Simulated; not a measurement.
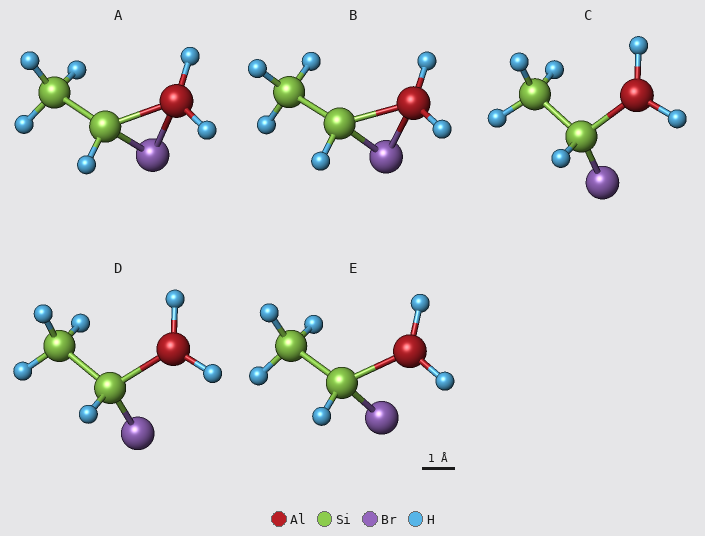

5 geometries from one relaxation of AlSi₂H₆Br (coarse preliminary run), in shuffled order. Style: ball-and-stick. Shown at a tilt.

The start comes from a force field.

All numbers below come from an electronic-structure code, RKS PBE-D4/def2-SVP. (force threshold 0.03 eV/Å; at most 200 steps)

Question: Put them in the order of the run, from the start to the converged end.

Answer: C, D, E, A, B. They are steps 0, 4, 7, 9, 16, at +0.598 eV, +0.204 eV, +0.152 eV, +0.041 eV relative to the last. The atom that moves furthest after the best rigid fit is an H atom (1.13 Å). By element the largest moves are H 1.13 Å, Br 1.07 Å, Si 0.66 Å, Al 0.45 Å. Near-neighbour distances that change, for instance: Al–Br 3.725 → 2.627 Å, Br–Si 2.194 → 2.426 Å, Si–Si 2.202 → 2.353 Å, Al–Si 2.314 → 2.432 Å. Among the angles between lasting bonds that change: Al–Si–Br 111.4° → 65.5°, Al–Si–Si 107.8° → 126.1°, Al–Si–H 110.5° → 123.8°. Over 15 accepted moves (16 points after the start) the energy falls by 0.598 eV. The largest force component goes from 1.5 to 0.02 eV/Å. The line search rejected the trial step at point 10 of the run, counted from 0.

A run of the calculation behind this (10 atoms in its input) took 13 s of wall time on 4 threads of Intel Xeon Platinum 8488C. Command: `dft run in.yaml --threads 4 --pin off --events-out ev --progress --plain --max-ram 10444MiB`. The host was shared with other jobs. The program was a development build.
